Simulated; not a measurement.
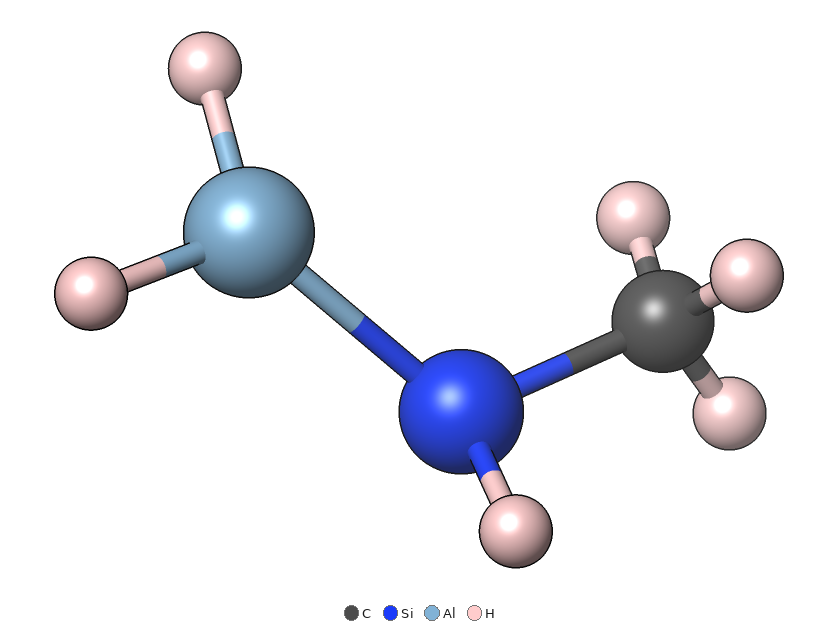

The species has charge −1 and is a spin singlet. The computed structure is the end point of a PBE0-D4/def2-TZVPD optimisation. No frequency run is at hand to confirm it as a minimum.

Draw it as a skeletal formula.

SMILES: C[SiH-][AlH2]

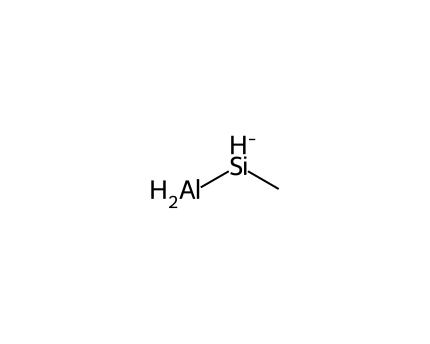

The PBE0-D4/def2-TZVPD relaxation behind this (9 atoms in its input) took 75 s on 2 threads of Arm Neoverse V1. The host was shared with other jobs. The program was a development build.
